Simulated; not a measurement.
# Mg2C: one candidate of a structure search

The task: take a trial cell of Mg2C to zero force and stress.

Computed with an electronic-structure code (DFT PBE, scalar-relativistic, plane waves, PAW, unless a step's input says otherwise).

## 1. The structure to begin with

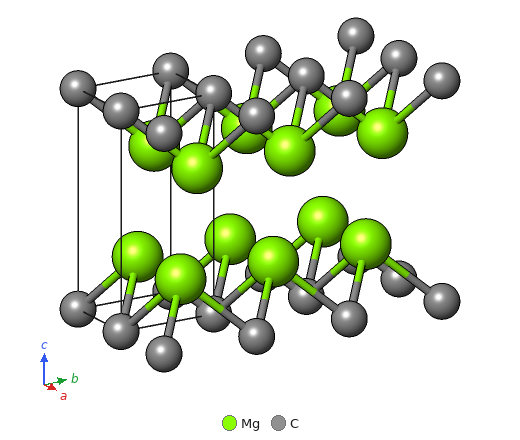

The starting structure, seen slightly off an axis (magnesium green, carbon grey). 2×3×1 cells are drawn. Atoms on the faces are drawn again on the opposite ones.

Coordinates:

```
Mg C
1.0
     3.14075    0.00000    0.00000
    -1.57038    2.71997    0.00000
     0.00000    0.00000    5.07035
Mg C
2 1
Cartesian
  1.5704 0.9067 1.4133
  0.0000 1.8133 3.6570
  0.0000 0.0000 0.0000
```

The cell is invented: species swapped into a database cell of Ti2O (P-3m1, No. 164), with Mg on the Ti sites and C on the O sites. The dimensions are guesses.

## 2. The guess as it stands, on a coarse mesh

Input file input.yaml:

```yaml
crystal:
  lattice:
    - [3.14075429, 0.0, 0.0]
    - [-1.57037714, 2.719973, 0.0]
    - [0.0, 0.0, 5.07035152]
  atoms:
    - { symbol: Mg, position: [0.66666667, 0.33333333, 0.27873999] }
    - { symbol: Mg, position: [0.33333333, 0.66666667, 0.72126001] }
    - { symbol: C, position: [0.0, 0.0, 0.0] }
basis:
  ecutwfc: 420
kpoints:
  mp_grid: { grid: [6, 6, 4] }
hamiltonian:
  xc: pbe
scf:
  occupations: { method: gaussian, width: 0.1 }
  lower_state_search: "off"
output:
  forces: true
  stress: true
  eigenvalues: true
```

Started as:

```sh
dft run input.yaml --threads 1 --pin off --max-ram 2560MiB --backend cpu --events-out ev --progress --plain --runs-dir out
```

The log of the run, cut to the lines that bear on the results:

```text
[...]
SCF converged after 6 iterations
Free energy (F): -4095.912873 eV
[...]
E sigma→0 (E₀):  -4095.901934 eV
Entropy (-TS):   -0.021879 eV (-7.293 meV/atom)
Fermi energy:    7.367482 eV
[...]
--- Forces (eV/Å), atoms counted from 1 ---
  atom   1  Mg    -0.00000000    -0.00000000    -2.04341316
  atom   2  Mg     0.00000000     0.00000000     2.04341316
  atom   3  C      0.00000000    -0.00000000     0.00000000
[...]
--- Stress (GPa, compression-positive) ---
        4.083404      -0.000000       0.000000
       -0.000000       4.083404      -0.000000
        0.000000      -0.000000       6.206486
  P = ⅓ Tr σ = 4.7911 GPa (47.911 kbar)
--- Band table (eV; the first three rows and the last of 24) ---
  k-point 0: bands = ["-67.6508", "-67.6437", "-34.4252", "-34.3946", "-34.3946", "-34.3841", "-34.3841", "-34.3685", "-3.9113", "3.0319", "3.5650", "8.7484", "8.7484", "14.2588", "15.4708", "18.6449"]
[...]
```

Wall time 0.8 s (1 thread of Arm Neoverse V2, shared host); peak memory 0.27 GiB.

The probe gives pressure 4.8 GPa, largest force 2.04 eV/Å, gap on this mesh none (metal). A guess like this is first relaxed loosely on the coarse mesh.

## 3. Spin check on a coarse mesh

input.yaml, as its differences from that of step 2:

```diff
@@ -8,3 +8,3 @@
     - { symbol: Mg, position: [0.33333333, 0.66666667, 0.72126001] }
-    - { symbol: C, position: [0.0, 0.0, 0.0] }
+    - { symbol: C, position: [0.0, 0.0, 0.0], spin: 1.0 }
 basis:
@@ -22 +22,4 @@
   eigenvalues: true
+  populations: true
+magnetization:
+  spin_polarized: true
```

Started as:

```sh
dft run input.yaml --threads 1 --pin off --max-ram 2560MiB --backend cpu --events-out ev --progress --plain --runs-dir out
```

The log of the run, cut to the lines that bear on the results:

```text
[...]
SCF converged after 16 iterations
Magnetization: 0.5226 μB (12.2613 up, 11.7387 down)
Absolute magnetization: 0.5230 μB (∫|ρ↑−ρ↓|, with the PAW one-centre terms)
Spin contamination: 0.0021 ħ² per cell (⟨S²⟩ above its minimum at these occupations)
Per-site moments (μB) at R_I (Å): [(0.01671066099462167, 0.9483514860741515), (0.01671066099462176, 0.9483514860741515), (0.3129625029544532, 0.9483514860741515)]
Free energy (F): -4095.928771 eV
[...]
E sigma→0 (E₀):  -4095.924455 eV
Entropy (-TS):   -0.008631 eV (-2.877 meV/atom)
Fermi energy:    7.332045 eV
[...]
--- Forces (eV/Å), atoms counted from 1 ---
  atom   1  Mg     0.00000000    -0.00000000    -2.04570477
  atom   2  Mg    -0.00000000     0.00000000     2.04570477
  atom   3  C     -0.00000000    -0.00000000     0.00000000
[...]
--- Stress (GPa, compression-positive) ---
        3.793918      -0.000000       0.000000
       -0.000000       3.793918      -0.000000
        0.000000      -0.000000       6.282798
  P = ⅓ Tr σ = 4.6235 GPa (46.235 kbar)
--- Band table (eV; the first three rows and the last of 48) ---
  k-point 0 ↑: bands = ["-67.6557", "-67.6485", "-34.4316", "-34.3993", "-34.3993", "-34.3887", "-34.3887", "-34.3746", "-4.1008", "2.9356", "3.4784", "8.4534", "8.4534", "14.1570", "15.3708", "18.5669", "18.5669"]
[...]
--- Löwdin populations: 3 sites ---
  site symbol       q [e]    m [muB]
     0     Mg      8.9268     0.0273
     1     Mg      8.9268     0.0273
     2      C      5.6521     0.4425
  spilling = 0.020595 (of n_electrons = 24.000000)
```

Wall time 2.8 s (1 thread of Arm Neoverse V2, shared host); peak memory 0.28 GiB.

By site:

```csv
atom,moment in the atom's sphere (μB),Löwdin electrons
Mg1,0.02,8.93
Mg2,0.02,8.93
C3,0.31,5.65
```

The Löwdin counts miss 0.49 of the 24 electrons, which the atomic orbitals do not span, so they are no charges.

The same cell is solved with trial moments on C. The largest site moment that stays is 0.31 μB and the cell's total 0.52 μB. The workflow keeps spin only above 0.25 μB on a site, so spin is kept from here on.

## 4. Rough relaxation on the coarse mesh

input.yaml, as its differences from that of step 3:

```diff
@@ -25 +25,6 @@
   spin_polarized: true
+relax:
+  adjacent_minimum: "off"
+  f_tol: 0.04
+  max_steps: 70
+  cell: { stress_tol: 0.4 }
```

Started as:

```sh
dft run input.yaml --threads 1 --pin off --max-ram 2560MiB --backend cpu --events-out ev --progress --plain --runs-dir out
```

The log of the run:

```text
Warning: RAYON_NUM_THREADS=1 ignored (pool sized by the plan → 1); use --threads N
Engine: dft, aarch64-unknown-linux-gnu
Pseudopotentials: kind: paw
Pseudopotential: Mg, paw, valence charge 10, recommended cutoff 420 eV (normal), Mg.paw
Pseudopotential: C, paw, valence charge 4, recommended cutoff 420 eV (normal), C.paw
Functional definition: PBE
  parameter kappa = 0.804
  parameter beta = 0.06672455060314922
  exchange = pbe_x(kappa = kappa, mu = beta*pi^2/3)
  correlation = pbe_c(beta = beta)
Crystal: 3 atoms, lattice volume = 43.315 Å³
Basis set: ecut = 420 eV, 845 PW (Γ), exchange–correlation on 48×48×72 points (8 copies of the dense FFT grid, shifted against one another)
Bands: 17, of which v1, the nominal top of the filled ones, is band 12 counted from 1 (11 counted from 0)
Symmetry: 12 space group operations
Space group: P-3m1 (ITA 164), of the structure as read, at distance tolerance 3.5e-5 Å
Magnetic group: BNS 164.85 (UNI 1315), of the structure as read, at distance tolerance 3.5e-5 Å
k-points: 24 of 144
Non-local potential: Mg, projectors of the file, l = 0: 3, l = 1: 2, l = 2: 1
Non-local potential: C, projectors of the file, l = 0: 2, l = 1: 2, l = 2: 1
PAW form: soft (Blöchl's): semilocal exchange-correlation on the pseudo side does not see the compensation charge
PAW one-centre angular grid: Mg, 110 points (default); XC on 64 Gauss nodes
PAW one-centre angular grid: C, 110 points (default); XC on 64 Gauss nodes
Initial density: superposition of atomic densities (chi_scale 0.1, normalization cell, long waves kept (reshape's long-wave potential 0.11 eV rms))
Starting moments: Σ|m| = 1 μB on 1 of 3 sites
Initial wavefunctions: pseudopotential atomic-orbital guess
Functional: x = pbe(κ = 0.804, μ = 0.2195149727645171), c = pbe(β = 0.06672455060314922)
SCF iter   1: F=—  HF=-4096.002405 eV  |F-HF|=—  |Δ(HF+E_count)|=         —  Δρ=2.38e-2 (↑1.55e-2 ↓2.38e-2)  dr2=1.26e0  dr2_m=2.26e-2  M=0.747 μB ∫|m|=0.761 μB  β_m=0.30  ethr=3.10e-3  ⟨swp⟩=5.0  Hψ=3664  notcnv=0
preconditioner: auto → none  [metal: Δε(μ)=0.050 eV  Ē_g=9.718 eV  σ=0.100 eV  W_gap=0.26  n_scr=8 (ndim 8)  ℏωp=16.0 eV  f_vac=0.000  D(μ)=2.23/eV (n_scr^D=22)  sad-step TF]
SCF iter   2: F=—  HF=-4095.904180 eV  |F-HF|=—  |Δ(HF+E_count)|=   9.82e-2  Δρ=1.56e-2 (↑9.06e-3 ↓1.56e-2)  dr2=4.11e-1  dr2_m=1.73e-2  M=0.693 μB ∫|m|=0.704 μB  β_m=0.30  ethr=3.10e-3  ⟨swp⟩=1.7  Hψ=1260  notcnv=0  defer=2
SCF iter   3: F=—  HF=-4095.894559 eV  |F-HF|=—  |Δ(HF+E_count)|=   9.62e-3  Δρ=1.14e-2 (↑1.14e-2 ↓7.48e-3)  dr2=3.56e-2  dr2_m=2.59e-2  M=0.607 μB ∫|m|=0.612 μB  β_m=0.30  ethr=1.71e-3  ⟨swp⟩=2.0  Hψ=1050  notcnv=0  defer=14
SCF iter   4: F=—  HF=-4095.906789 eV  |F-HF|=—  |Δ(HF+E_count)|=   1.22e-2  Δρ=7.49e-3 (↑5.77e-3 ↓7.49e-3)  dr2=1.61e-2  dr2_m=1.46e-2  M=0.580 μB ∫|m|=0.587 μB  β_m=0.30  ethr=1.48e-4  ⟨swp⟩=1.6  Hψ=1157  notcnv=0  defer=33
SCF iter   5: F=—  HF=-4095.915769 eV  |F-HF|=—  |Δ(HF+E_count)|=   8.98e-3  Δρ=5.35e-3 (↑4.45e-3 ↓5.35e-3)  dr2=2.26e-3  dr2_m=9.42e-3  M=0.564 μB ∫|m|=0.569 μB  β_m=0.30  ethr=6.69e-5  ⟨swp⟩=1.5  Hψ=900  notcnv=0  defer=33
SCF iter   6: F=—  HF=-4095.920041 eV  |F-HF|=—  |Δ(HF+E_count)|=   4.27e-3  Δρ=4.55e-3 (↑4.55e-3 ↓3.89e-3)  dr2=6.80e-4  dr2_m=7.02e-3  M=0.550 μB ∫|m|=0.554 μB  β_m=0.30  ethr=9.43e-6  ⟨swp⟩=1.5  Hψ=883  notcnv=0  defer=33
SCF iter   7: F=—  HF=-4095.923155 eV  |F-HF|=—  |Δ(HF+E_count)|=   3.11e-3  Δρ=3.54e-3 (↑3.54e-3 ↓3.25e-3)  dr2=2.63e-4  dr2_m=4.56e-3  M=0.542 μB ∫|m|=0.545 μB  β_m=0.30  ethr=2.83e-6  ⟨swp⟩=1.8  Hψ=884  notcnv=0  defer=34
SCF iter   8: F=—  HF=-4095.925136 eV  |F-HF|=—  |Δ(HF+E_count)|=   1.98e-3  Δρ=2.70e-3 (↑2.66e-3 ↓2.70e-3)  dr2=3.40e-6  dr2_m=2.86e-3  M=0.536 μB ∫|m|=0.539 μB  β_m=0.30  ethr=1.10e-6  ⟨swp⟩=2.0  Hψ=975  notcnv=0  defer=33
Mixer restart at iter 8: flushing history
spin-set hold released at iteration 8 (site moments contracting): the magnetisation degrees of freedom join the quasi-Newton model from the next iteration; the mixer history was flushed
SCF iter   9: F=—  HF=-4095.926409 eV  |F-HF|=—  |Δ(HF+E_count)|=   1.27e-3  Δρ=2.22e-3 (↑2.22e-3 ↓2.15e-3)  dr2=3.11e-5  dr2_m=1.89e-3  M=0.532 μB ∫|m|=0.534 μB  β_m=0.51  ethr=1.42e-8  ⟨swp⟩=3.4  Hψ=1257  notcnv=0  defer=35
SCF iter  10: F=—  HF=-4095.928990 eV  |F-HF|=—  |Δ(HF+E_count)|=   2.58e-3  Δρ=9.50e-4 (↑5.13e-4 ↓9.50e-4)  dr2=2.40e-3  dr2_m=5.12e-5  M=0.525 μB ∫|m|=0.526 μB  β_m=0.41  ethr=1.42e-8  ⟨swp⟩=3.9  Hψ=1797  notcnv=0  defer=35
SCF iter  11: F=—  HF=-4095.928738 eV  |F-HF|=—  |Δ(HF+E_count)|=   2.51e-4  Δρ=2.08e-4 (↑2.08e-4 ↓1.50e-4)  dr2=1.05e-5  dr2_m=1.09e-5  M=0.520 μB ∫|m|=0.521 μB  β_m=0.60  ethr=1.42e-8  ⟨swp⟩=2.8  Hψ=1492  notcnv=0  defer=36
SCF iter  12: F=—  HF=-4095.928760 eV  |F-HF|=—  |Δ(HF+E_count)|=   2.12e-5  Δρ=1.04e-4 (↑1.04e-4 ↓7.23e-5)  dr2=1.76e-6  dr2_m=2.86e-6  M=0.522 μB ∫|m|=0.522 μB  β_m=0.80  ethr=1.42e-8  ⟨swp⟩=2.0  Hψ=992  notcnv=0  defer=37
SCF iter  13: F=—  HF=-4095.928770 eV  |F-HF|=—  |Δ(HF+E_count)|=   1.09e-5  Δρ=2.03e-5 (↑2.03e-5 ↓1.19e-5)  dr2=1.54e-7  dr2_m=9.94e-8  M=0.522 μB ∫|m|=0.523 μB  β_m=0.86  ethr=7.32e-9  ⟨swp⟩=2.0  Hψ=969  notcnv=0  defer=37
iter 14 did not close the SCF: its close was put off for a magnetic moment that had not settled (scf_convergence_deferred on its scf_iter line)
SCF iter  14: F=-4095.928771 eV  HF=-4095.928771 eV  |F-HF|=1.93e-9  |Δ(HF+E_count)|=   2.83e-7  Δρ=8.02e-6 (↑8.02e-6 ↓4.89e-6)  dr2=3.38e-8  dr2_m=1.33e-8  M=0.523 μB ∫|m|=0.523 μB  β_m=0.93  ethr=4.17e-10  ⟨swp⟩=7.1  Hψ=3438  notcnv=0
iter 15 did not close the SCF: its close was put off for a magnetic moment that had not settled (scf_convergence_deferred on its scf_iter line)
SCF iter  15: F=-4095.928771 eV  HF=-4095.928771 eV  |F-HF|=4.32e-10  |Δ(HF+E_count)|=   3.52e-8  Δρ=1.80e-6 (↑1.80e-6 ↓1.00e-6)  dr2=2.64e-9  dr2_m=6.93e-10  M=0.523 μB ∫|m|=0.523 μB  β_m=0.96  ethr=1.41e-10  ⟨swp⟩=2.0  Hψ=2530  notcnv=0
SCF iter  16: F=-4095.928771 eV  HF=-4095.928771 eV  |F-HF|=9.09e-11  |Δ(HF+E_count)|=   2.01e-9  Δρ=2.92e-7 (↑2.82e-7 ↓2.92e-7)  dr2=2.46e-11  dr2_m=2.32e-11  M=0.523 μB ∫|m|=0.523 μB  ethr=1.10e-11  ⟨swp⟩=1.1  Hψ=1970  notcnv=0
SCF 1 converged in 16 iterations: F = -4095.928771 eV  dr2 = 2.46e-11
relax step   1: F+E_penalty+E_count = -4095.92877078 eV  Δ(F+E_penalty+E_count) = +0.000e0 eV  max|allowed force component| = 2.046e0 eV/Å  Δτ_max = 0.0000 Å  P = +4.624 GPa  Ω = 43.315 Å³  (16 SCF iters, dr2 threshold 1.00e-7 eV, accepted)
[... from here on, the SCF cycles and remarks between the steps are left out ...]
relax step   2: F+E_penalty+E_count = -4096.53076902 eV  Δ(F+E_penalty+E_count) = -6.020e-1 eV  max|allowed force component| = 9.374e-1 eV/Å  Δτ_max = 0.1949 Å  P = +1.099 GPa  Ω = 47.467 Å³  energy of the carried Pulay correction = -2.811e-3 eV  (17 SCF iters, dr2 threshold 3.00e-7 eV, accepted)
relax step   3: F+E_penalty+E_count = -4096.88083601 eV  Δ(F+E_penalty+E_count) = -3.501e-1 eV  max|allowed force component| = 3.999e-1 eV/Å  Δτ_max = 0.1769 Å  P = +1.626 GPa  Ω = 50.876 Å³  energy of the carried Pulay correction = -4.934e-3 eV  (13 SCF iters, dr2 threshold 3.00e-7 eV, accepted)
relax step   4: F+E_penalty+E_count = -4096.90055280 eV  Δ(F+E_penalty+E_count) = -1.972e-2 eV  max|allowed force component| = 5.853e-1 eV/Å  Δτ_max = 0.1668 Å  P = +1.986 GPa  Ω = 54.468 Å³  energy of the carried Pulay correction = -7.013e-3 eV  (13 SCF iters, dr2 threshold 3.00e-7 eV, accepted)
relax step   5: F+E_penalty+E_count = -4096.94878258 eV  Δ(F+E_penalty+E_count) = -4.823e-2 eV  max|allowed force component| = 1.734e-1 eV/Å  Δτ_max = 0.0662 Å  P = +0.551 GPa  Ω = 53.733 Å³  energy of the carried Pulay correction = -6.600e-3 eV  (17 SCF iters, dr2 threshold 3.00e-7 eV, accepted)
relax step   6: F+E_penalty+E_count = -4096.96160004 eV  Δ(F+E_penalty+E_count) = -1.282e-2 eV  max|allowed force component| = 6.272e-2 eV/Å  Δτ_max = 0.0416 Å  P = +0.014 GPa  Ω = 52.312 Å³  energy of the carried Pulay correction = -5.784e-3 eV  (10 SCF iters, dr2 threshold 3.00e-7 eV, accepted)
relax step   7: F+E_penalty+E_count = -4096.96293321 eV  Δ(F+E_penalty+E_count) = -1.333e-3 eV  max|allowed force component| = 6.629e-3 eV/Å  Δτ_max = 0.0176 Å  P = +0.018 GPa  Ω = 51.753 Å³  energy of the carried Pulay correction = -5.456e-3 eV  (9 SCF iters, dr2 threshold 2.46e-7 eV, accepted)
relax step   8: F+E_penalty+E_count = -4096.98123250 eV  Δ(F+E_penalty+E_count) = -1.830e-2 eV  max|allowed force component| = 6.620e-3 eV/Å  Δτ_max = 0.0000 Å  P = +0.430 GPa  Ω = 51.753 Å³  stress off target by 6.19e-1 GPa  SCF on the basis re-selected at this cell (its energy is not comparable with the rows above)  (9 SCF iters)
relax step   9: F+E_penalty+E_count = -4096.98181460 eV  Δ(F+E_penalty+E_count) = -5.821e-4 eV  max|allowed force component| = 4.705e-3 eV/Å  Δτ_max = 0.0066 Å  P = -0.063 GPa  Ω = 52.226 Å³  energy of the carried Pulay correction = -2.967e-4 eV  (8 SCF iters, dr2 threshold 3.00e-7 eV, accepted)
relax step  10: F+E_penalty+E_count = -4096.98210613 eV  Δ(F+E_penalty+E_count) = -2.915e-4 eV  max|allowed force component| = 4.690e-3 eV/Å  Δτ_max = 0.0000 Å  P = -0.061 GPa  Ω = 52.226 Å³  stress off target by 9.96e-2 GPa  SCF on the basis re-selected at this cell (its energy is not comparable with the rows above)  (4 SCF iters)
basis re-selected at this cell: Δ(F+E_penalty+E_count) = -2.915e-4 eV, ΔP = +0.002 GPa vs the last step (what re-selecting the basis moved, of the pressure what is left beyond the Pulay correction that the steps carried, after the strain that the cell walked since its last selection, with what the two solves' SCF thresholds leave and, on support functions, any second-order correction that the steps lacked; it is no measure of the basis error at this ecutwfc). This SCF's stress stands 9.96e-2 GPa from its target on what of the cell is left free (relax.cell.stress_tol is 4.00e-1 GPa) and its largest allowed force component is 4.69e-3 eV/Å (relax.f_tol is 4.00e-2 eV/Å): within both
SCF converged after 4 iterations
Magnetization: -0.1173 μB (11.9413 up, 12.0587 down)
Absolute magnetization: 0.1423 μB (∫|ρ↑−ρ↓|, with the PAW one-centre terms)
Spin contamination: 0.0035 ħ² per cell (⟨S²⟩ above its minimum at these occupations)
Per-site moments (μB) at R_I (Å): [(-0.0016265063518621943, 0.9221302679682597), (-0.001626506351862307, 0.9221302679682596), (-0.09170053076110786, 0.9221302679682596)]
Free energy (F): -4096.982106 eV
Harris-Foulkes:  -4096.982106 eV  (|F-HF|=7.49e-9)
Internal energy: -4096.975389 eV  (E = F + TS)
E sigma→0 (E₀):  -4096.978748 eV
Entropy (-TS):   -0.006717 eV (-2.239 meV/atom)
Fermi energy:    5.537090 eV
--- Per-component energies (eV) ---
  E_band       = -699.001319
  E_kinetic    = 236.680562
  E_local      = -3533.888651  (includes V_loc(G=0)·N_el)
  E_nonlocal   = 217.636407
  E_hartree    = 1286.972112
  E_xc         = -105.306301
  E_vxc        = -133.406945  (∫ρ·V_xc dr)
  E_paw        = -682.414417  (= ΣΔE_a)
  E_vpaw       = -59.966598  (= ΣTr[D̂ρ^β])
  E_aug_tail   = 0.000000  (compensation charges beyond the density's cutoff)
  E_ewald      = -1516.655102
  E_smearing   = -0.006717  (= −TS)
  E_closure    = -0.000000  (closes the sum)
  Σ components = -4096.982106   (vs F -4096.982106, Δ=0.00e0)
--- Forces (eV/Å), atoms counted from 1 ---
  atom   1  Mg    -0.00000000     0.00000000    -0.00468998
  atom   2  Mg     0.00000000    -0.00000000     0.00468998
  atom   3  C     -0.00000000     0.00000000     0.00000000
  max |Σ_I F_I| component: 1.85e-17 eV/Å
--- Stress (GPa, compression-positive) ---
       -0.042226       0.000000      -0.000000
        0.000000      -0.042226       0.000000
       -0.000000       0.000000      -0.099620
  P = ⅓ Tr σ = -0.0614 GPa (-0.614 kbar)
--- Band table (eV; the first three rows and the last of 48) ---
  k-point 0 ↑: bands = ["-69.4453", "-69.4362", "-36.2745", "-36.2243", "-36.1713", "-36.1713", "-36.1526", "-36.1526", "-4.9506", "3.0115", "3.3515", "5.9130", "5.9130", "11.1421", "12.7742", "13.9653", "13.9653"]
  k-point 1 ↑: bands = ["-69.4452", "-69.4363", "-36.2728", "-36.2261", "-36.1710", "-36.1710", "-36.1528", "-36.1528", "-4.8720", "1.4385", "5.5424", "5.9277", "5.9277", "10.5911", "12.7248", "14.1724", "14.1724"]
  k-point 2 ↑: bands = ["-69.4451", "-69.4364", "-36.2709", "-36.2280", "-36.1708", "-36.1708", "-36.1531", "-36.1531", "-4.7875", "0.7791", "5.9425", "5.9425", "7.3934", "9.3342", "12.8811", "14.4644", "14.4644"]
  k-point 23 ↓: bands = ["-69.4404", "-69.4404", "-36.2530", "-36.2530", "-36.1858", "-36.1640", "-36.1640", "-36.1550", "-3.1905", "2.4758", "2.4758", "4.0944", "6.8673", "6.8673", "11.3913", "13.2717", "13.2717"]
--- Relaxed structure (8 steps of the walk, 8 accepted, 2 SCFs on fresh bases) ---
  F+E_penalty+E_count = -4096.98210613 eV   max|allowed force component| = 4.690e-3 eV/Å   (the final SCF, on the basis selected at the relaxed cell)
  cell:  # Å, volume = 52.2256 Å³
    - [3.4869612397628873, -3.204959472344283e-9, 1.635984725859799e-26]
    - [-1.7434806171058672, 3.019797017248821, 1.5414675534079232e-17]
    - [5.282181447570578e-26, 2.873477918148761e-17, 4.959733264140476]
  atoms:
    - { symbol: Mg, position: [0.6666666666666667, 0.33333333333333326, 0.19593304467539094] }
    - { symbol: Mg, position: [0.33333333333333326, 0.6666666666666665, 0.8040669553246094] }
    - { symbol: C, position: [5.494977786309745e-35, 1.3374646259084527e-34, 2.2255236904124528e-67] }
--- Löwdin populations: 3 sites ---
  site symbol       q [e]    m [muB]
     0     Mg      8.7682     0.0065
     1     Mg      8.7682     0.0065
     2      C      6.0427    -0.1348
  spilling = 0.017532 (of n_electrons = 24.000000)
```

Wall time 26 s (1 thread of Arm Neoverse V2, shared host); peak memory 0.32 GiB.

Step by step:

| step | energy from step 1 (eV/cell) | largest force component (eV/Å) | pressure (GPa) | volume (Å³) |
| --- | --- | --- | --- | --- |
| 1 | 0.0000 | 2.0457 | 4.62 | 43.31 |
| 2 | -0.6020 | 0.9374 | 1.10 | 47.47 |
| 3 | -0.9521 | 0.3999 | 1.63 | 50.88 |
| 4 | -0.9718 | 0.5853 | 1.99 | 54.47 |
| 5 | -1.0200 | 0.1734 | 0.55 | 53.73 |
| 6 | -1.0328 | 0.0627 | 0.01 | 52.31 |
| 7 | -1.0342 | 0.0066 | 0.02 | 51.75 |
| 8 | -1.0525 | 0.0066 | 0.43 | 51.75 |
| 9 | -1.0530 | 0.0047 | -0.06 | 52.23 |
| 10 | -1.0533 | 0.0047 | -0.06 | 52.23 |

Step 1 is the start. Steps 8, 10 each repeat the geometry before them on a plane-wave basis chosen anew, so the energy can jump there without any move.

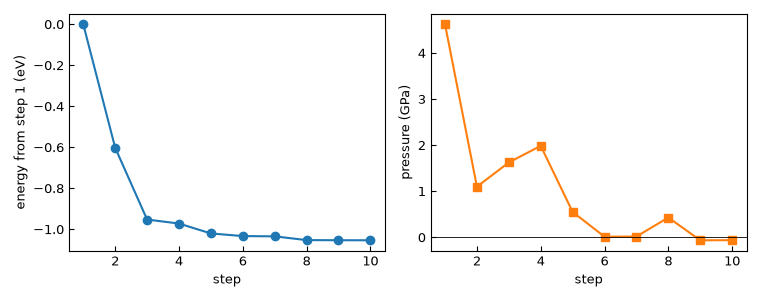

Energy and pressure along the relaxation.

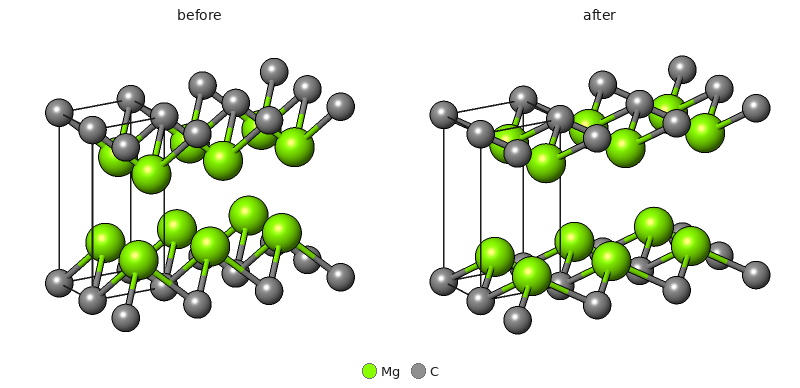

The structure before (left) and after (right) the relaxation, drawn at the same scale.

|  | before | after | change |
| --- | --- | --- | --- |
| a (Å) | 3.141 | 3.487 | +11.0 % |
| b (Å) | 3.141 | 3.487 | +11.0 % |
| c (Å) | 5.070 | 4.960 | -2.2 % |
| volume (Å³/atom) | 14.44 | 17.41 | +20.6 % |
| shortest distance (Å) | 2.299 | 2.235 | -2.8 % |
| space group (0.01 Å) | P-3m1 | P-3m1 | same |

Forces and stress were held to the start's 12 operations: a distortion of lower symmetry was not tested.

By site:

| atom | moment in the atom's sphere (μB) | Löwdin electrons |
| --- | --- | --- |
| Mg1 | 0.00 | 8.77 |
| Mg2 | 0.00 | 8.77 |
| C3 | -0.09 | 6.04 |

The Löwdin counts miss 0.42 of the 24 electrons, which the atomic orbitals do not span, so they are no charges.

(Continued in part 2 of 2.)
